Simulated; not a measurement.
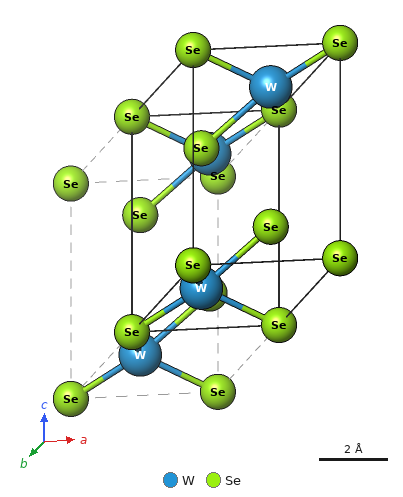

The figure gives a ball-and-stick picture of the atoms, viewed from a general direction. Shown are 1×2×1 repeats of the conventional unit cell, one of them outlined in solid lines.

In words:

- The structure is one of W$_{2}$Se$_{3}$.
- It belongs to space group P-3m1 (No. 164) and has a primitive hexagonal lattice.
- Cell content 2 W, 3 Se; Z = 1.
- W is coordinated by seven Se and three W (about 2.6 to 2.8 Å to Se, 2.8 Å to W). Se takes two kinds of site: 1a with six W at about 2.6 Å; 2d with four W at about 2.6 to 2.8 Å.
- The contacts within bonding distance build W2Se3 layers parallel to (001).

The structure was taken from a textbook structure type filled with these elements (whether it is the usual form wasn't checked). This is the structure after a relaxation with the program, DFT PBE, scalar-relativistic, plane waves, PAW.

Time and hardware: the PBE cell relaxation behind this (5 atoms in its input) took 2.9 min (wall time) on one thread of Intel Xeon Platinum 8488C (Sapphire Rapids), with a peak memory of 0.7 GiB. The host was shared, so the time is rough. The program was a development build.
